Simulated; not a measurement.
**C$_{2}$H$_{3}$Al$_{2}$ (SMILES [CH]1=[CH][AlH][Al]1) (doublet): density, localisation and related maps**

Input

```
crystal:
  periodic: [false, false, false]
  atoms:
    - symbol: C
      position_ang: [-0.006466, 0.170901, 0.754622]
    - symbol: C
      position_ang: [0.520262, -1.071125, 0.540292]
    - symbol: Al
      position_ang: [2.065925, -0.834964, -0.724188]
    - symbol: Al
      position_ang: [1.010110, 1.521084, -0.273332]
    - symbol: H
      position_ang: [-0.876546, 0.301756, 1.423502]
    - symbol: H
      position_ang: [0.083124, -1.955263, 1.032002]
    - symbol: H
      position_ang: [0.762822, 3.096092, -0.335948]
basis:
  gaussian: {orbitals: def2-TZVPD}
magnetization: {spin_polarized: true, initial_magnetization: 1}
hamiltonian: {xc: pbe0}
output: {forces: true, orbitals: {seedname: orbitals}}
```

Run with:

```sh
dft run input.yaml --threads 1 --pin off --max-ram 2610MiB --events-out events.jsonl --progress --plain --runs-dir runs
```

Geometry: B3LYP-D3(BJ)/def2-SVP.

All numbers below come from an electronic-structure code, isolated molecule in a Gaussian basis; Kohn-Sham density functional theory, functional PBE0.

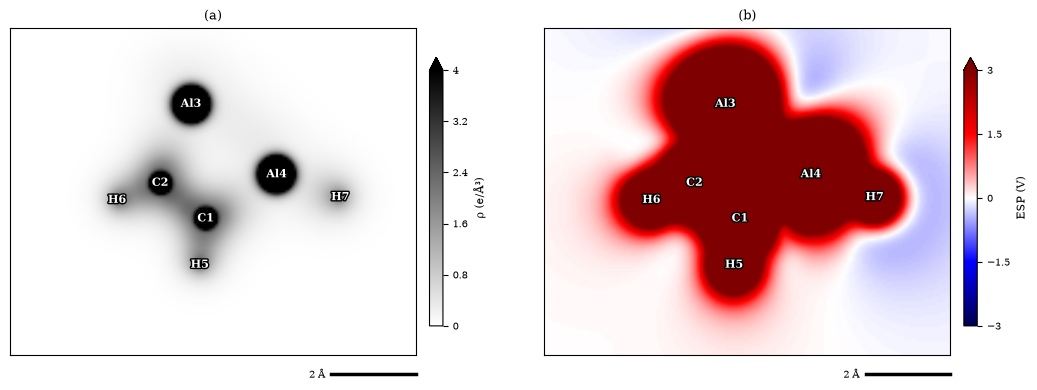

Figure 1. (a) electron density; (b) electrostatic potential on the molecular plane.

> Describe what can be read from this map.

Atoms in the plane: C, Al and H.
C–C (1.37 Å): the density is about 2.2 e/Å³ at the midpoint.
C–Al (1.98 Å): the density is about 0.68 e/Å³ at the midpoint.
Al–Al (2.62 Å): the density is about 0.28 e/Å³ at the midpoint.
C–H (1.10 Å): ρ is about 1.9 e/Å³ halfway.
Al–H (1.60 Å): the density is about 0.53 e/Å³ at the midpoint.
In this plane, outside the dense part of the molecule, the potential is most negative (−0.4 V) near H7.

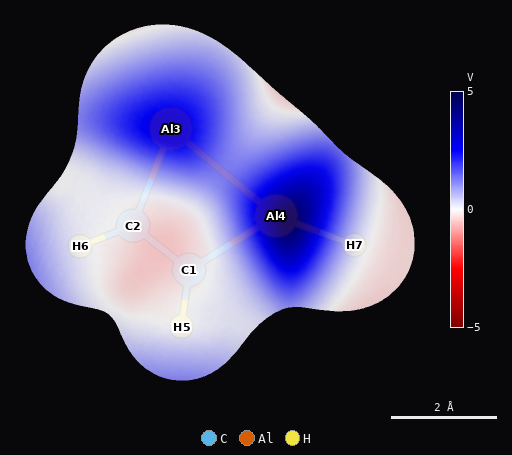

Figure 2. The molecular electrostatic potential painted on the density surface at 0.004 e/bohr³, seen across its widest extent; red is negative and blue positive.

> Which sites attract a positive test charge, and which a negative one?

A positive charge is drawn to the negative regions and a negative charge to the positive ones. The most negative region (about −0.5 V) lies over the π face of C1 and C2, the most positive (about +4.4 V) over Al4.

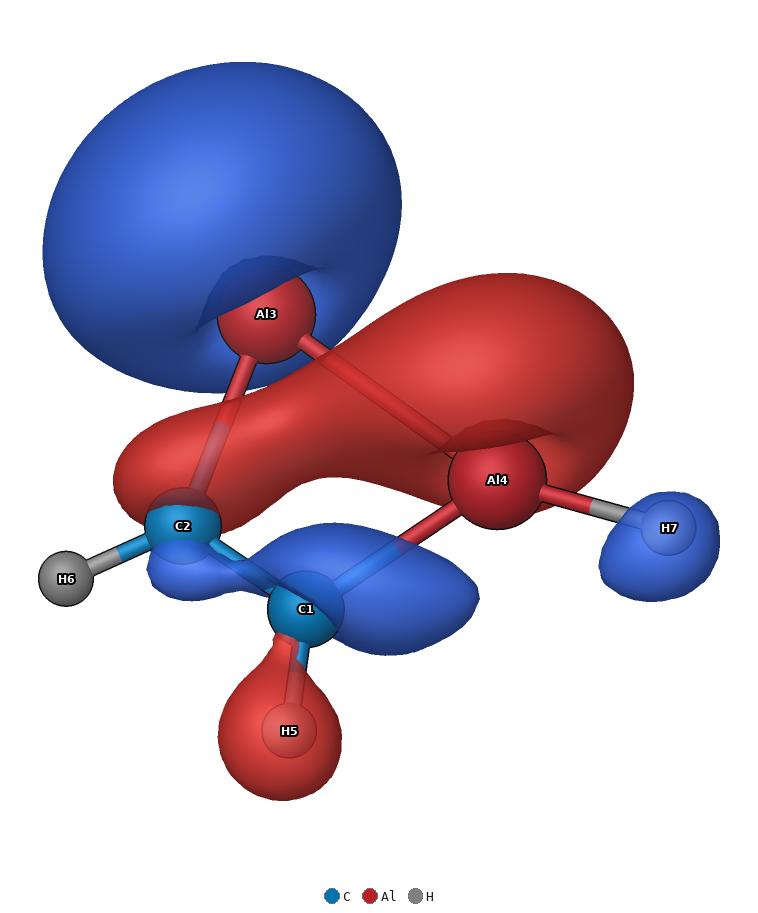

Figure 3. The LUMO (β) at ±0.1 Å⁻³ᐟ² (blue and red are the two phases), seen at an oblique angle.

> Where does this orbital lie, and at what energy?

It lies mainly on Al3 (about 60 %) and Al4 (about 20 %); it is symmetric in the molecular plane (an in-plane orbital: σ, lone-pair or in-plane π type). Its energy is −2.28 eV.

Run time: the run behind this (7 atoms in its input) needed 17 s of wall time on one thread of Intel Xeon Platinum 8259CL (Skylake/Cascade Lake). The host was shared, so the time is rough. The program was a development build.
